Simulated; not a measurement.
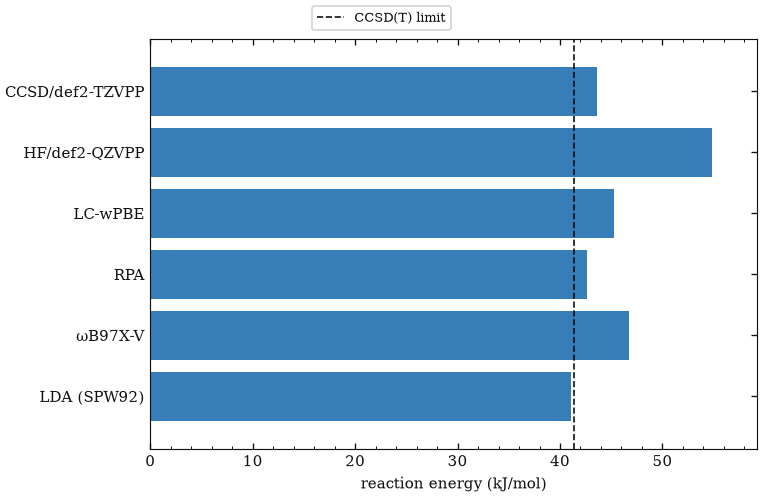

Electronic reaction energy of Si₂NH₆Cl (N[SiH]([SiH3])Cl) + H₂Se ([SeH2]) → Si₂NH₇Se (N[SiH]([SiH3])[SeH]) + HCl (Cl) (SMILES in brackets) at several levels (functionals in def2-TZVPP unless a basis is named), isolated molecules at PBE0-D4 triple-zeta geometries, minima by their frequencies, no zero-point or thermal terms. The line is frozen-core CCSD(T) at the basis limit (MP2 extrapolated from triple and quadruple zeta, plus CCSD(T) less MP2 in a smaller set). RPA holds a correlation term that converges slowly with the basis, so part of the distance to the limit is basis error. No dispersion term is added to LC-wPBE. The distance of CCSD/def2-TZVPP to the limit includes basis error.

Q: What range do the values span, the line included?

A: From 41.1 kJ/mol (LDA (SPW92)) to 54.9 kJ/mol (HF/def2-QZVPP).

Q: Give the values.

A:
```
          level  kJ/mol  less CCSD(T) limit
CCSD/def2-TZVPP    43.6                 2.3
  HF/def2-QZVPP    54.9                13.5
        LC-wPBE    45.3                 3.9
            RPA    42.6                 1.3
        ωB97X-V    46.8                 5.4
    LDA (SPW92)    41.1                −0.3
  CCSD(T) limit    41.3                 0.0
```

Note: no scalar relativity up to krypton; outer-core shells are correlated without core-valence functions, which makes the correlated values less sure.
